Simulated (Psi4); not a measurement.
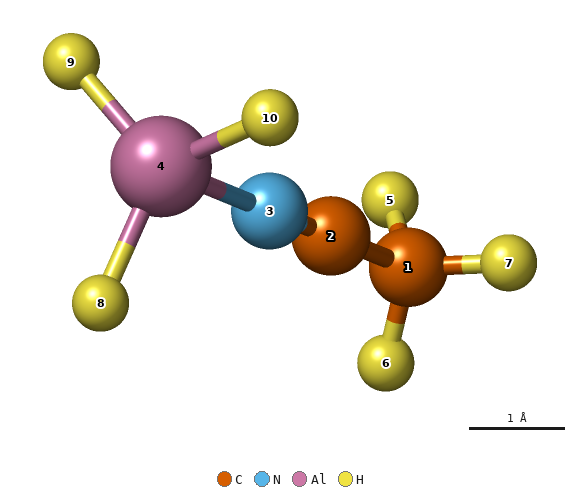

The structure as given in the input (ball-and-stick view, seen at a tilt; atoms are numbered from 1 in the order of the input). Sticks mark near contacts. Bond lengths as drawn: Al–H 1.60 Å, Al–N 2.02 Å, C–C 1.44 Å, C–H 1.09 Å and C–N 1.14 Å.

# Single-point calculation of C2H6AlN

- system: C2H6AlN
- method: TPSSh/def2-TZVP, RKS (Psi4 1.11)

The geometry comes from this level: PBE0-D4/def2-TZVP.

What the program printed:
```
=> Loading Basis Set <=

    Name: DEF2-TZVP
    Role: ORBITAL
    Keyword: BASIS

         ---------------------------------------------------------
                                   SCF
                              RKS Reference
                        1 Threads,   1525 MiB Core
         ---------------------------------------------------------

  ==> Geometry <==

    Molecular point group: c1
    Full point group: C1

    Geometry (in Angstrom), charge = 0, multiplicity = 1:

       Center              X                  Y                   Z               Mass
    ------------   -----------------  -----------------  -----------------  -----------------
         C           -1.226847216157     1.887617310527    -1.481927854805    12.000000000000
         C           -0.571847216157     0.876817310527    -0.689727854805    12.000000000000
         N           -0.052047216157     0.075617310527    -0.061327854805    14.003074004430
         AL           0.872252783843    -1.338982689473     1.052572145195    26.981538530000
         H           -1.726247216157     2.601817310527    -0.825327854805     1.007825032230
         H           -1.965747216157     1.420417310527    -2.135027854805     1.007825032230
         H           -0.488447216157     2.412317310527    -2.090327854805     1.007825032230
         H            0.310752783843    -2.647782689473     0.323272145195     1.007825032230
         H            0.263652783843    -0.973782689473     2.486672145195     1.007825032230
         H            2.393952783843    -0.931982689473     0.770872145195     1.007825032230

  Running in c1 symmetry.

  Rotational constants: A =      1.57019  B =      0.06664  C =      0.06664 [cm^-1]
  Rotational constants: A =  47073.08934  B =   1997.95666  C =   1997.95173 [MHz]
  Nuclear repulsion =  131.584283528494694

  Charge       = 0
  Multiplicity = 1
  Electrons    = 38
  Nalpha       = 19
  Nbeta        = 19

  ==> Algorithm <==

  SCF Algorithm Type is DF.
  DIIS enabled.
  MOM disabled.
  Fractional occupation disabled.
  Guess Type is SAD.
  Energy threshold   = 1.00e-06
  Density threshold  = 1.00e-06
  Integral threshold = 1.00e-12

  ==> Primary Basis <==

  Basis Set: DEF2-TZVP
    Blend: DEF2-TZVP
    Number of shells: 70
    Number of basis functions: 166
    Number of Cartesian functions: 186
    Spherical Harmonics?: true
    Max angular momentum: 3

  ==> DFT Potential <==

   => LibXC <=

    Version 7.1.2

   => Composite Functional: TPSSH <=

    TPSSh Hyb-GGA Exchange-Correlation Functional

    Deriv               =              1
    GGA                 =           TRUE
    Meta                =           TRUE

    Exchange Hybrid     =           TRUE
    MP2 Hybrid          =          FALSE

   => Exchange Functionals <=

    0.9000   Tao, Perdew, Staroverov & Scuseria

   => Exact (HF) Exchange <=

    0.1000               HF

   => Correlation Functionals <=

    1.0000   Tao, Perdew, Staroverov & Scuseria

   => LibXC Density Thresholds  <==

    XC_HYB_MGGA_XC_TPSSH:  1.00E-15

   => Molecular Quadrature <=

    Radial Scheme          =       TREUTLER
    Pruning Scheme         =           NONE
    Nuclear Scheme         =       TREUTLER

    Blocking Scheme        =         OCTREE
    BS radius alpha        =              1
    Pruning alpha          =              1
    Radial Points          =             75
    Spherical Points       =            302
    Total Points           =         217179
    Total Blocks           =           1685
    Max Points             =            256
    Max Functions          =            156
    Weights Tolerance      =       1.00E-15

   => Loading Basis Set <=

    Name: (DEF2-TZVP AUX)
    Role: JKFIT
    Keyword: DF_BASIS_SCF

  ==> Integral Setup <==

  DFHelper Memory: AOs need 0.097 GiB; user supplied 0.097 GiB.
  SCF_SUBTYPE=INCORE selected. In-core MEM_DF algorithm will be used.
  Using in-core AOs.

  ==> MemDFJK: Density-Fitted J/K Matrices <==

    J tasked:                   Yes
    K tasked:                   Yes
    wK tasked:                   No
    Memory [MiB]:                99
    Algorithm:                 Core
    Schwarz Cutoff:           1E-12
    Mask sparsity (%):       5.7193
    Fitting Condition:        1E-10

   => Auxiliary Basis Set <=

  Basis Set: (DEF2-TZVP AUX)
    Blend: DEF2-UNIVERSAL-JKFIT
    Number of shells: 149
    Number of basis functions: 463
    Number of Cartesian functions: 546
    Spherical Harmonics?: true
    Max angular momentum: 4

  Cached 50.0% of DFT collocation blocks in 0.940 [GiB].

  Minimum eigenvalue in the overlap matrix is 1.2022155801E-04.
  Reciprocal condition number of the overlap matrix is 1.6318743243E-05.
    Using symmetric orthogonalization.

  ==> Pre-Iterations <==

  SCF Guess: Superposition of Atomic Densities via on-the-fly atomic UHF (no occupation information).

   -------------------------
    Irrep   Nso     Nmo
   -------------------------
     A        166     166
   -------------------------
    Total     166     166
   -------------------------

  ==> Iterations <==

                           Total Energy        Delta E     RMS |[F,P]|

   @DF-RKS iter SAD:  -376.18764113453972   -3.76188e+02   0.00000e+00
   @DF-RKS iter   1:  -376.76619679367718   -5.78556e-01   4.99867e-03 ADIIS/DIIS
   @DF-RKS iter   2:  -376.49391379255252    2.72283e-01   6.49958e-03 ADIIS/DIIS
   @DF-RKS iter   3:  -376.96238297965533   -4.68469e-01   2.96990e-03 ADIIS/DIIS
   @DF-RKS iter   4:  -377.07008019104649   -1.07697e-01   3.59518e-04 ADIIS/DIIS
   @DF-RKS iter   5:  -377.07193202550349   -1.85183e-03   8.56390e-05 DIIS
   @DF-RKS iter   6:  -377.07202812354649   -9.60980e-05   1.14873e-05 DIIS
   @DF-RKS iter   7:  -377.07202948194077   -1.35839e-06   4.13137e-06 DIIS
   @DF-RKS iter   8:  -377.07202971438966   -2.32449e-07   1.46531e-06 DIIS
   @DF-RKS iter   9:  -377.07202974406624   -2.96766e-08   1.70671e-07 DIIS
  Energy and wave function converged.

  ==> Post-Iterations <==

   Electrons on quadrature grid:
      Ntotal   =   38.0000071820 ; deviation = 7.182e-06

    Orbital Energies [Eh]
    ---------------------

    Doubly Occupied:

       1A    -55.839102     2A    -14.317041     3A    -10.222266
       4A    -10.206351     5A     -4.015052     6A     -2.562174
       7A     -2.555580     8A     -2.555578     9A     -0.960635
      10A     -0.810198    11A     -0.557448    12A     -0.496153
      13A     -0.496134    14A     -0.491153    15A     -0.389037
      16A     -0.389033    17A     -0.327071    18A     -0.243749
      19A     -0.243739

    Virtual:

      20A     -0.047853    21A     -0.047847    22A     -0.007318
      23A      0.034492    24A      0.073095    25A      0.073112
      26A      0.081657    27A      0.081671    28A      0.088122
      29A      0.107085    30A      0.136187    31A      0.164254
      32A      0.164286    33A      0.180556    34A      0.180617
      35A      0.201704    36A      0.210127    37A      0.210151
      38A      0.221077    39A      0.294776    40A      0.294821
      41A      0.325266    42A      0.339781    43A      0.339830
      44A      0.355500    45A      0.385167    46A      0.394725
      47A      0.394777    48A      0.424371    49A      0.479437
      50A      0.479693    51A      0.496158    52A      0.505175
      53A      0.542782    54A      0.543085    55A      0.610130
      56A      0.616072    57A      0.616366    58A      0.672953
      59A      0.673364    60A      0.704822    61A      0.732109
      62A      0.767607    63A      0.767629    64A      0.785082
      65A      0.803055    66A      0.803196    67A      0.891140
      68A      0.891289    69A      0.925379    70A      0.925562
      71A      0.925749    72A      0.999503    73A      1.006712
      74A      1.006910    75A      1.038236    76A      1.090744
      77A      1.211458    78A      1.212027    79A      1.240280
      80A      1.240766    81A      1.258291    82A      1.434002
      83A      1.434167    84A      1.453161    85A      1.459093
      86A      1.500710    87A      1.500791    88A      1.585190
      89A      1.713505    90A      1.713510    91A      1.726206
      92A      1.792044    93A      1.792089    94A      1.934565
      95A      1.934677    96A      1.938154    97A      1.974458
      98A      1.974549    99A      2.042524   100A      2.059645
     101A      2.059818   102A      2.152187   103A      2.210815
     104A      2.232677   105A      2.233137   106A      2.233186
     107A      2.279194   108A      2.323548   109A      2.323574
     110A      2.336571   111A      2.336607   112A      2.377555
     113A      2.438566   114A      2.438650   115A      2.574733
     116A      2.577278   117A      2.615107   118A      2.615588
     119A      2.685560   120A      2.707992   121A      2.778605
     122A      2.779117   123A      2.789376   124A      2.862355
     125A      2.862450   126A      2.905306   127A      2.905426
     128A      2.940069   129A      3.029717   130A      3.029949
     131A      3.091727   132A      3.091953   133A      3.229493
     134A      3.323363   135A      3.415366   136A      3.515899
     137A      3.516002   138A      3.608882   139A      3.620638
     140A      3.620801   141A      3.922200   142A      3.922208
     143A      3.933442   144A      3.937715   145A      4.255710
     146A      4.409679   147A      4.409821   148A      4.544522
     149A      4.544597   150A      4.547956   151A      4.680187
     152A      4.680296   153A      4.841349   154A      5.168004
     155A      5.168056   156A      5.689271   157A      5.689319
     158A      5.751366   159A      6.149849   160A      7.858438
     161A      9.314983   162A      9.315022   163A      9.526125
     164A     22.420424   165A     23.473862   166A     32.491913

    Final Occupation by Irrep:
              A
    DOCC [    19 ]
    NA   [    19 ]
    NB   [    19 ]

  @DF-RKS Final Energy:  -377.07202974406624

   => Energetics <=

    Nuclear Repulsion Energy =            131.5842835284946943
    One-Electron Energy =                -778.0700652884559076
    Two-Electron Energy =                 304.3479153494296270
    DFT Exchange-Correlation Energy =     -34.9341633335346060
    Empirical Dispersion Energy =           0.0000000000000000
    VV10 Nonlocal Energy =                  0.0000000000000000
    Total Energy =                       -377.0720297440662421

Computation Completed

Properties will be evaluated at   0.000000,   0.000000,   0.000000 [a0]

Properties computed using the SCF density matrix

 Multipole Moments:

 ------------------------------------------------------------------------------------
     Multipole            Electronic (a.u.)      Nuclear  (a.u.)        Total (a.u.)
 ------------------------------------------------------------------------------------

 L = 1.  Multiply by 2.5417464519 to convert [e a0] to [Debye]
 Dipole X            :          0.4562837           -1.9450842           -1.4888005
 Dipole Y            :         -0.7174255            3.0049627            2.2875373
 Dipole Z            :          0.5567251           -2.3539534           -1.7972282
 Magnitude           :                                                    3.2679325

 ------------------------------------------------------------------------------------

	total time  =         18 seconds =       0.30 minutes
```

Standard output:
```
total energy -377.07202974 hartree = -10260.65255 eV
```

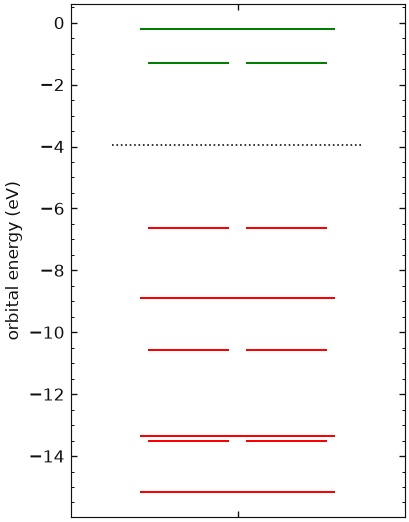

Orbital energies near the frontier; the dotted line parts filled from empty levels, and levels within 0.02 eV of each other stand side by side. Highest filled −6.63 eV, lowest empty −1.30 eV, 5.33 eV apart.

The run was set up as follows.

Input (c2h6aln.py):
```python
import psi4

psi4.set_memory('1600 MB')
psi4.set_num_threads(1)
psi4.core.set_output_file('run.log', False)

m = psi4.geometry("""
0 1
C     -0.999500     1.544300    -1.216600
C     -0.344500     0.533500    -0.424400
N      0.175300    -0.267700     0.204000
Al     1.099600    -1.682300     1.317900
H     -1.498900     2.258500    -0.560000
H     -1.738400     1.077100    -1.869700
H     -0.261100     2.069000    -1.825000
H      0.538100    -2.991100     0.588600
H      0.491000    -1.317100     2.752000
H      2.621300    -1.275300     1.036200
symmetry c1
""")

options = {'basis': 'def2-TZVP', 'reference': 'rks', 'scf_type': 'df', 'level_shift': 0.5}
psi4.set_options(options)

energy_value = psi4.energy("TPSSH", molecule=m)
print(f'total energy {energy_value:.8f} hartree = {energy_value * 27.211386:.5f} eV')
```

Launched with:
```bash
python c2h6aln.py
```

Key numbers:

| quantity | value |
| --- | --- |
| outcome | converged |
| total energy | −377.072030 hartree |
| basis functions | 166 |
| HOMO | −6.63 eV |
| LUMO | −1.30 eV |
| dipole moment | 8.31 D |
| hardware | 1 thread of Intel Xeon (Granite Rapids), 16 GiB of memory available, shared host |
| wall time | 19 s |
| peak memory | 1.3 GiB |
